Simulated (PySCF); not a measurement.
## Run report: C$_{3}$H$_{11}$AsSi$_{2}$, excited-state calculation

System: C$_{3}$H$_{11}$AsSi$_{2}$.
Method: TDDFT PBE0/6-31G*, vertical, gas phase, core orbitals frozen in the response (PySCF 2.14.0).

The geometry comes from this level: GFN2-xTB. It belongs to a series of runs on one base structure; here: PBE0/6-31G*; 3 states; damp 0.1; guess vsap.

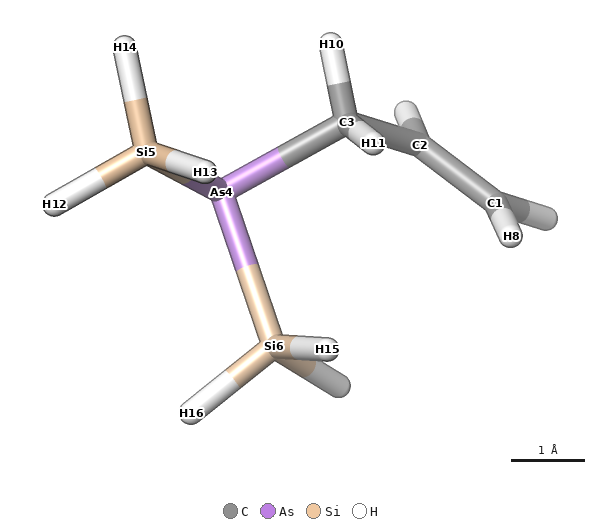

Fig. 1: The input geometry (stick view, seen at a tilt; atoms are numbered from 1 in the order of the input). Bond lengths as drawn: As–C 2.01 Å, As–Si 2.32 Å, C–C 1.32 to 1.48 Å, C–H 1.08 to 1.10 Å and H–Si 1.47 Å.

### Input file
```
{"job": {"kind": "uv", "xc": "PBE0", "basis": "6-31G*", "nstates": 3, "ntriplets": 5, "tda": false, "scf": {"damp": 0.1, "guess": "vsap"}}, "charge": 0, "multiplicity": 1}
C     -1.715200     0.947815     1.949840
C     -1.479213    -0.277985     1.513723
C     -0.168579    -0.753199     1.006739
As    -0.246183    -0.964201    -0.994638
Si     2.025145    -1.375258    -1.261633
Si    -0.213869     1.300142    -1.506800
H     -2.689750     1.256600     2.287735
H     -0.934818     1.690827     1.995469
H     -2.283778    -1.005736     1.479811
H      0.066698    -1.736725     1.427670
H      0.629702    -0.057787     1.279490
H      2.391646    -1.389214    -2.682183
H      2.907922    -0.406903    -0.590745
H      2.358799    -2.694664    -0.702502
H      0.795718     2.066170    -0.757874
H      0.066570     1.501068    -2.933951
H     -1.517808     1.911081    -1.221138
```

The first line tells a small driver script what to run in PySCF; the rest is the geometry in Å.

Run on 1 CPU thread, shared host.

Launch command:
```bash
OMP_NUM_THREADS=1 python <driver script> task.json out
```

### Log
```
damping 0.10 in the first 6 cycles
final grid: 129648 points
cycle   1  E = -2929.7728277207  dE =  3.575e+00  |g| = 3.241e+00  |ddm| = 2.278e+01
cycle   2  E = -2899.5702775329  dE =  3.020e+01  |g| = 9.132e+00  |ddm| = 2.462e+01
cycle   3  E = -2850.5570632995  dE =  4.901e+01  |g| = 7.696e+00  |ddm| = 3.079e+01
cycle   4  E = -2672.8691726953  dE =  1.777e+02  |g| = 1.669e+01  |ddm| = 3.697e+01
cycle   5  E = -2729.2624640097  dE = -5.639e+01  |g| = 7.122e+00  |ddm| = 4.421e+01
cycle   6  E = -2365.7705543628  dE =  3.635e+02  |g| = 2.026e+01  |ddm| = 6.539e+01
cycle   7  E = -2631.3046227663  dE = -2.655e+02  |g| = 1.136e+01  |ddm| = 7.344e+01
cycle   8  E = -2622.7786175314  dE =  8.526e+00  |g| = 1.469e+01  |ddm| = 5.422e+01
cycle   9  E = -2900.0046906798  dE = -2.772e+02  |g| = 8.839e+00  |ddm| = 2.688e+01
cycle  10  E = -2913.6694201953  dE = -1.366e+01  |g| = 6.296e+00  |ddm| = 3.302e+01
cycle  11  E = -2911.1320909546  dE =  2.537e+00  |g| = 6.756e+00  |ddm| = 3.726e+01
cycle  12  E = -2919.3133603473  dE = -8.181e+00  |g| = 5.325e+00  |ddm| = 2.003e+01
cycle  13  E = -2927.2197749034  dE = -7.906e+00  |g| = 3.703e+00  |ddm| = 1.597e+01
cycle  14  E = -2934.2285075338  dE = -7.009e+00  |g| = 1.541e+00  |ddm| = 8.428e+00
cycle  15  E = -2934.3100995117  dE = -8.159e-02  |g| = 1.250e+00  |ddm| = 2.456e+00
cycle  16  E = -2934.7431685493  dE = -4.331e-01  |g| = 3.200e-01  |ddm| = 1.376e+00
cycle  17  E = -2934.7687901312  dE = -2.562e-02  |g| = 1.725e-01  |ddm| = 5.492e-01
cycle  18  E = -2934.7759001393  dE = -7.110e-03  |g| = 6.653e-02  |ddm| = 2.208e-01
cycle  19  E = -2934.7772107318  dE = -1.311e-03  |g| = 1.451e-02  |ddm| = 8.902e-02
cycle  20  E = -2934.7772753480  dE = -6.462e-05  |g| = 3.072e-03  |ddm| = 2.322e-02
cycle  21  E = -2934.7772776143  dE = -2.266e-06  |g| = 7.458e-04  |ddm| = 5.406e-03
cycle  22  E = -2934.7772778307  dE = -2.164e-07  |g| = 1.350e-04  |ddm| = 1.330e-03
cycle  23  E = -2934.7772778366  dE = -5.893e-09  |g| = 4.635e-05  |ddm| = 2.551e-04
cycle  24  E = -2934.7772778374  dE = -7.481e-10  |g| = 1.028e-05  |ddm| = 8.341e-05
converged SCF energy = -2934.7772778374

Static polarisability (au): isotropic 108.702, principal 86.672 103.462 135.971

Singlet excitations
state   eV       nm        f      main configurations
  1   5.5969    221.5   0.02782   H->L 0.76, H->L+1 0.15
  2   5.7595    215.3   0.04708   H->L+1 0.80, H->L 0.15
  3   6.1964    200.1   0.03231   H-1->L+1 0.51, H-1->L 0.31, H->L+2 0.10

Triplet excitations (Tamm-Dancoff, eV): 4.2177 4.9043 5.2566 5.5039 5.8573
```

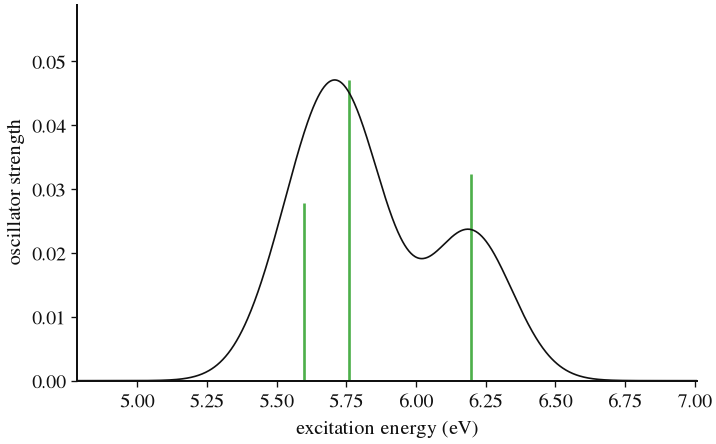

Fig. 2: Computed excitations as sticks (degenerate states added up, dark ones marked on the axis), with a Gaussian envelope of 0.35 eV full width at half maximum, scaled to the tallest. Of the 3 states the lowest lies at 5.60 eV (f = 0.028); the strongest line is at 5.76 eV, or 215 nm (f = 0.047).

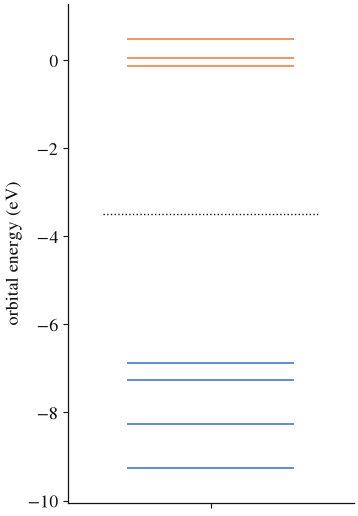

Fig. 3: Orbital energies near the frontier; the dotted line parts filled from empty levels, and levels within 0.02 eV of each other stand side by side. Highest filled −6.87 eV, lowest empty −0.13 eV, 6.74 eV apart.

### Results in brief

- outcome: converged
- total energy: −2934.777278 hartree
- HOMO: −6.87 eV
- LUMO: −0.13 eV
- dipole moment: 1.09 D
- mean polarisability: 108.70 a.u.
- lowest singlet excitation: 5.60 eV
- wall time: 46 s
- peak memory: 0.75 GiB

Settings noted for this run: PBE0/6-31G*; 3 states; damp 0.1; guess vsap. Spin–orbit coupling is left out, which matters for the heavy atoms.

Hardware used: one thread of Intel Xeon Platinum 8259CL. The machine was shared with other jobs.
